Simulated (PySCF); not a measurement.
**C4H6NSi (SMILES N#C[Si]1CCC1) (doublet): density, localisation and related maps**

```xyz
12

N     3.5308    0.5789   -1.0807
C     2.3937    0.4234   -0.9759
Si    0.5649    0.2136   -1.1402
C    -0.2801   -1.2285   -0.2014
C    -0.9372   -0.2127    0.7548
C    -0.5808    1.1329    0.0915
H     0.3780   -1.9409    0.2919
H    -1.0092   -1.7971   -0.7743
H    -2.0127   -0.3604    0.8474
H    -0.4973   -0.2804    1.7492
H    -1.4449    1.6250   -0.3495
H    -0.1040    1.8455    0.7611
```

Geometry: GFN2-xTB.

All numbers below come from PySCF 2.14.0, density-fitted response routines, UKS B3LYP, pcH-1 on C H N Si, non-relativistic, mean-field spin-orbit, GIAO.

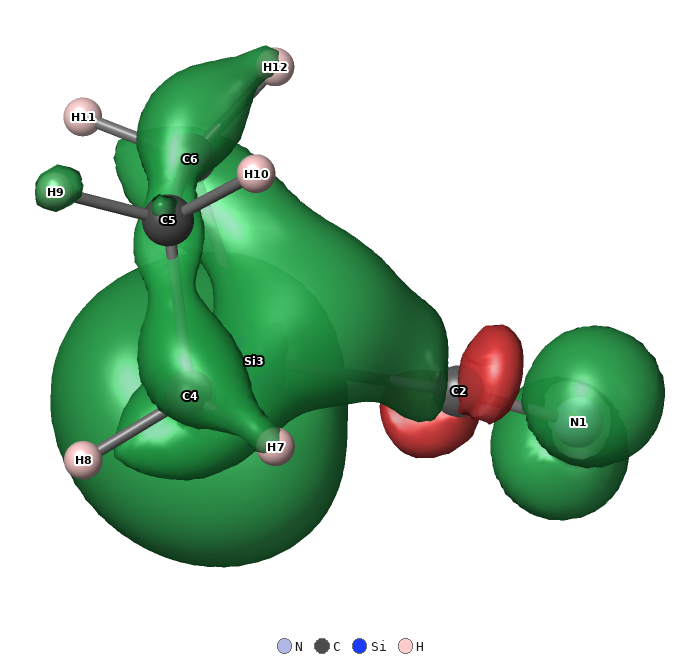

Figure 1. Isosurfaces of the spin density (α minus β) at +0.015 (green) and −0.015 e/Å³ (red), seen at an oblique angle.

Q: Describe the spin distribution.

A: The unpaired spin (1 electron) lies mostly on Si3 (about 0.7) and N1 (about 0.1), in electrons by Hirshfeld's partition.

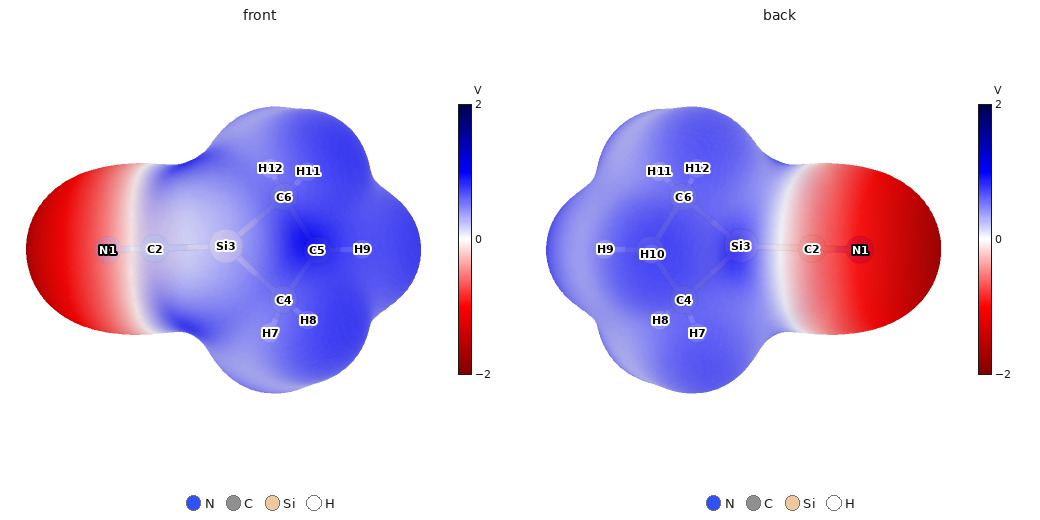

Figure 2. The molecular electrostatic potential painted on the density surface at 0.001 e/bohr³, seen from the front and from behind; red is negative and blue positive.

Q: Describe the electrostatic potential map.

A: The most negative region (about −1.6 V) lies over N1, the most positive (about +0.9 V) over Si3, C4, C5 and C6. N1 is a likely acceptor of a hydrogen bond.

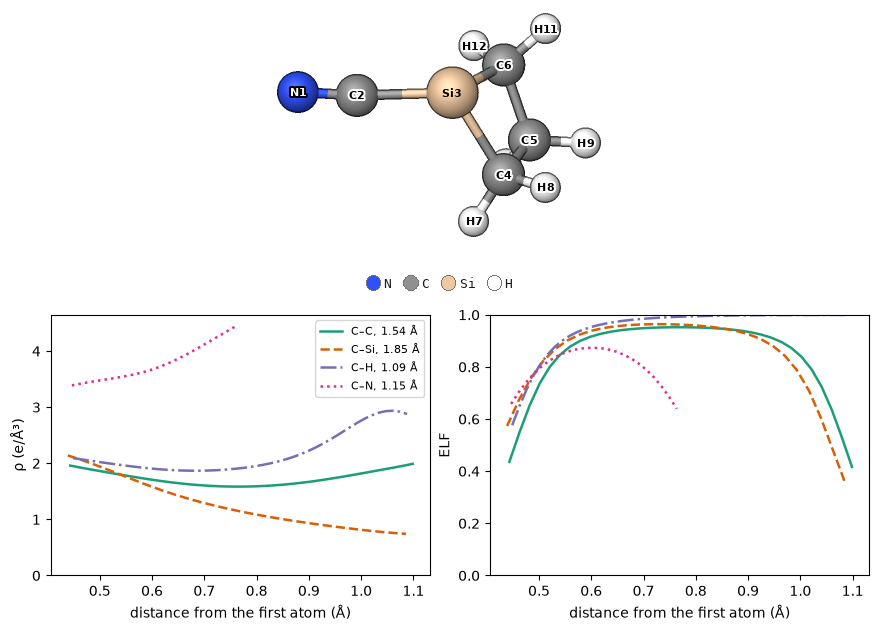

Figure 3. Total electron density and electron localisation function along straight lines between neighbouring atoms. The curves leave out the atomic cores. The structure is drawn too.

Q: What kind of bonding do the profiles show?

A: C–C (1.54 Å): ρ at the midpoint is about 1.6 e/Å³; the ELF peaks at about 0.95 between the atoms, as expected for a shared electron pair.
C–Si (1.85 Å): ρ is about 0.9 e/Å³ halfway; the ELF peaks at about 0.95 between the atoms: localised, covalent bonding.
C–H (1.09 Å): ρ is about 2 e/Å³ halfway; the ELF climbs to about 1 towards the hydrogen, as it does in any bond to H (a covalent bond by its length).
C–N (1.15 Å): the density is about 3.6 e/Å³ at the midpoint; the ELF peaks at about 0.85 between the atoms; a short, multiple covalent bond.

Timing: the PySCF run behind this (12 atoms in its input) took 39 s (wall time) on one thread of Arm Neoverse V2, with a peak memory of 0.77 GiB. The host was shared with other jobs, which can slow a run.
